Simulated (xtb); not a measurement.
# C4H9Cl (2-chlorobutane): GFN2-xTB

Aim: the energy change on altering one bond length of C4H9Cl (2-chlorobutane) at GFN2-xTB, from 2 runs. 

The results are computed with xtb 6.7.1 later snapshot.

8 further runs of the same task are left out: 8 set aside as unsound or not needed.

## Step 1: Starting point

C4H9Cl: 14 atoms, total charge 0, spin state singlet. SMILES: `CCC(C)Cl`. Geometry: relaxed at GFN2-xTB. This is one conformer, not always the lowest.

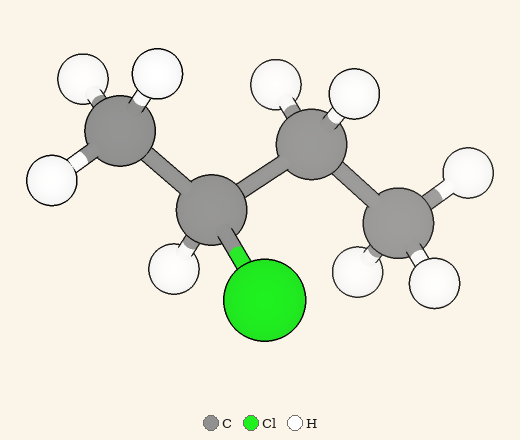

Viewed from a chosen angle; carbon grey, chlorine green, hydrogen white.

## Step 2: Energy and gradient at GFN2-xTB

File coord:

```
$coord angs
    -0.9027000     1.6861700     0.3495100  C
     0.1661500     0.6066000     0.4618800  C
    -0.1280700    -0.6071900    -0.4103400  C
     0.8744900    -1.7296600    -0.2085100  C
    -0.0943300    -0.1191400    -2.1411300  Cl
    -0.6521200     2.5320300     0.9845800  H
    -0.9819400     2.0365100    -0.6762600  H
    -1.8720400     1.2985600     0.6568500  H
     0.2310200     0.2640900     1.4977500  H
     1.1376600     1.0193300     0.1825000  H
    -1.1461500    -0.9643800    -0.2319200  H
     0.8275400    -2.0828400     0.8197700  H
     1.8831800    -1.3774100    -0.4120300  H
     0.6573000    -2.5626800    -0.8726500  H
$end
```

Launch:

```bash
$ xtb coord -u 0 --grad > coord.out 2> xtb.err
```

The program printed:

```text
* xtb version 6.7.1
[...]
          :  # basis functions                  35          :
[...]
          :  # electrons                        32          :
[...]
          :  Hamiltonian                  GFN2-xTB          :
[...]
          :  net charge                          0          :
          :  unpaired electrons                  0          :
[...]
   *** convergence criteria satisfied after 11 iterations ***
[...]
         ::                     SUMMARY                     ::
         :::::::::::::::::::::::::::::::::::::::::::::::::::::
         :: total energy             -17.711973735440 Eh    ::
         :: gradient norm              0.000557751426 Eh/a0 ::
         :: HOMO-LUMO gap              6.846999065368 eV    ::
         ::.................................................::
         :: SCC energy               -17.910566489699 Eh    ::
         :: -> isotropic ES            0.008345418298 Eh    ::
         :: -> anisotropic ES          0.002450164915 Eh    ::
         :: -> anisotropic XC          0.009092798704 Eh    ::
         :: -> dispersion             -0.007957451587 Eh    ::
         :: repulsion energy           0.198592754259 Eh    ::
         :: add. restraining           0.000000000000 Eh    ::
         :: total charge               0.000000000000 e     ::
         :::::::::::::::::::::::::::::::::::::::::::::::::::::
[...]
        16        2.0000           -0.4045915             -11.0095 (HOMO)
        17                         -0.1529689              -4.1625 (LUMO)
[...]
     #   Z          covCN         q      C6AA      α(0)
     1   6          3.752    -0.105    22.573     6.775
     2   6          3.833    -0.060    21.636     6.618
     3   6          3.763     0.075    19.370     6.273
     4   6          3.791    -0.113    22.673     6.781
     5  17          0.956    -0.228   106.377    15.779
     6   1          0.925     0.040     2.447     2.446
     7   1          0.925     0.052     2.299     2.371
     8   1          0.925     0.037     2.493     2.469
     9   1          0.924     0.042     2.419     2.432
    10   1          0.924     0.051     2.314     2.379
    11   1          0.924     0.052     2.295     2.369
    12   1          0.925     0.047     2.353     2.399
    13   1          0.925     0.056     2.251     2.346
    14   1          0.925     0.056     2.247     2.344
[...]
     #   Z sym  total        # sym  WBO       # sym  WBO       # sym  WBO
 ---------------------------------------------------------------------------
     1   6      3.995 --     2      1.020     8      0.988     6      0.987
                             7      0.985
     2   6      3.995 --     1      1.020     3      1.006    10      0.975
                             9      0.969
     3   6      3.936 --     4      1.019     2      1.006    11      0.971
                             5      0.921
     4   6      3.993 --     3      1.019    13      0.985    14      0.984
                            12      0.979
     5  17      0.986 --     3      0.921
     6   1      0.998 --     1      0.987
     7   1      0.997 --     1      0.985
     8   1      0.999 --     1      0.988
     9   1      0.998 --     2      0.969
[...]
molecular dipole:
                 x           y           z       tot (Debye)
 q only:        0.077      -0.167       0.894
   full:        0.048      -0.212       0.890       2.329
molecular quadrupole (traceless):
[...]
          | TOTAL ENERGY              -17.711973735440 Eh   |
          | GRADIENT NORM               0.000557751426 Eh/α |
          | HOMO-LUMO GAP               6.846999065368 eV   |
           -------------------------------------------------
[...]
```

Standard error:

```text
normal termination of xtb
```

Run time: 0.022 s. Hardware: 1 thread of Arm Neoverse V2, shared host.

## Step 3: The distorted shape at the same level

File start.xyz:

```xyz
14

C     -0.91282     1.53975     0.86876
C      0.15603     0.46018     0.98114
C     -0.13819    -0.75361     0.10892
C      0.86437    -1.87608     0.31074
Cl    -0.09433    -0.11914    -2.14113
H     -0.66224     2.38561     1.50384
H     -0.99206     1.89009    -0.15700
H     -1.88216     1.15214     1.17610
H      0.22090     0.11767     2.01701
H      1.12754     0.87291     0.70176
H     -1.15627    -1.11080     0.28734
H      0.81742    -2.22926     1.33902
H      1.87306    -1.52383     0.10722
H      0.64718    -2.70910    -0.35340
```

Launch:

```bash
$ xtb start.xyz --grad -c 0 --gfn 2 -P 1 > xtb.out
```

The program printed:

```text
* xtb version 6.7.1
[...]
          :  # basis functions                  35          :
[...]
          :  # electrons                        32          :
[...]
          :  Hamiltonian                  GFN2-xTB          :
[...]
          :  net charge                          0          :
          :  unpaired electrons                  0          :
[...]
   *** convergence criteria satisfied after 13 iterations ***
[...]
         ::                     SUMMARY                     ::
         :::::::::::::::::::::::::::::::::::::::::::::::::::::
         :: total energy             -17.663149283899 Eh    ::
         :: gradient norm              0.074954632564 Eh/a0 ::
         :: HOMO-LUMO gap              2.571328724473 eV    ::
         ::.................................................::
         :: SCC energy               -17.858487105467 Eh    ::
         :: -> isotropic ES            0.016523255639 Eh    ::
         :: -> anisotropic ES         -0.000783456992 Eh    ::
         :: -> anisotropic XC          0.004644383913 Eh    ::
         :: -> dispersion             -0.007640364999 Eh    ::
         :: repulsion energy           0.195337821568 Eh    ::
         :: add. restraining           0.000000000000 Eh    ::
         :: total charge               0.000000000000 e     ::
         :::::::::::::::::::::::::::::::::::::::::::::::::::::
[...]
        16        2.0000           -0.3917952             -10.6613 (HOMO)
        17                         -0.2973006              -8.0900 (LUMO)
[...]
     #   Z          covCN         q      C6AA      α(0)
     1   6          3.752    -0.110    22.655     6.788
     2   6          3.801    -0.059    21.632     6.622
     3   6          3.294     0.056    25.141     8.040
     4   6          3.752    -0.116    22.774     6.805
     5  17          0.417    -0.331   105.417    15.658
     6   1          0.925     0.043     2.413     2.429
     7   1          0.925     0.061     2.187     2.313
     8   1          0.925     0.040     2.450     2.448
     9   1          0.924     0.067     2.123     2.279
    10   1          0.924     0.065     2.142     2.289
    11   1          0.924     0.076     2.016     2.220
    12   1          0.925     0.071     2.079     2.255
    13   1          0.925     0.068     2.110     2.272
    14   1          0.925     0.069     2.094     2.263
[...]
     #   Z sym  total        # sym  WBO       # sym  WBO       # sym  WBO
 ---------------------------------------------------------------------------
     1   6      3.993 --     2      1.018     8      0.987     6      0.986
                             7      0.984
     2   6      3.994 --     3      1.042     1      1.018    10      0.968
                             9      0.937
     3   6      3.912 --     4      1.054     2      1.042    11      0.970
                             5      0.792
     4   6      3.991 --     3      1.054    13      0.980    14      0.980
                            12      0.949
     5  17      0.895 --     3      0.792
     6   1      0.998 --     1      0.986
     7   1      0.996 --     1      0.984
     8   1      0.998 --     1      0.987
     9   1      0.996 --     2      0.937
[...]
molecular dipole:
                 x           y           z       tot (Debye)
 q only:        0.150      -0.353       1.713
   full:        0.131      -0.304       1.315       3.446
molecular quadrupole (traceless):
[...]
          | TOTAL ENERGY              -17.663149283899 Eh   |
          | GRADIENT NORM               0.074954632564 Eh/α |
          | HOMO-LUMO GAP               2.571328724473 eV   |
           -------------------------------------------------
[...]
```

Standard error:

```text
normal termination of xtb
```

It took 0.022 s on 1 thread of Arm Neoverse V2, shared host.

## Step 4: Summary of results

Level: GFN2-xTB.

```
                                                          quantity          value
                                         first shape: total energy   -17.71197 Eh
                                        first shape: dipole moment         2.33 D
                                          first shape: HOMO energy      -11.01 eV
                                          first shape: LUMO energy       -4.16 eV
                                        first shape: HOMO–LUMO gap        6.85 eV
                                    first shape: dispersion energy  -20.89 kJ/mol
                             first shape: largest force on an atom     0.016 eV/Å
                       first shape: mean polarisability (D4 model)     63.8 bohr³
                                     distorted shape: total energy   -17.66315 Eh
                                    distorted shape: dipole moment         3.45 D
                                      distorted shape: HOMO energy      -10.66 eV
                                      distorted shape: LUMO energy       -8.09 eV
                                    distorted shape: HOMO–LUMO gap        2.57 eV
                                distorted shape: dispersion energy  -20.06 kJ/mol
                         distorted shape: largest force on an atom     3.355 eV/Å
                   distorted shape: mean polarisability (D4 model)     64.7 bohr³
energy change with the C3–Cl5 bond stretched from 1.799 to 2.338 Å       1.329 eV
```

In words: With the C3–Cl5 bond stretched from 1.799 to 2.338 Å the energy rises by 1.33 eV (31 kcal/mol). Mulliken charges (first shape) run from -0.23 on Cl5 to +0.08 on C3. Mulliken charges (distorted shape) run from -0.33 on Cl5 to +0.08 on H11.
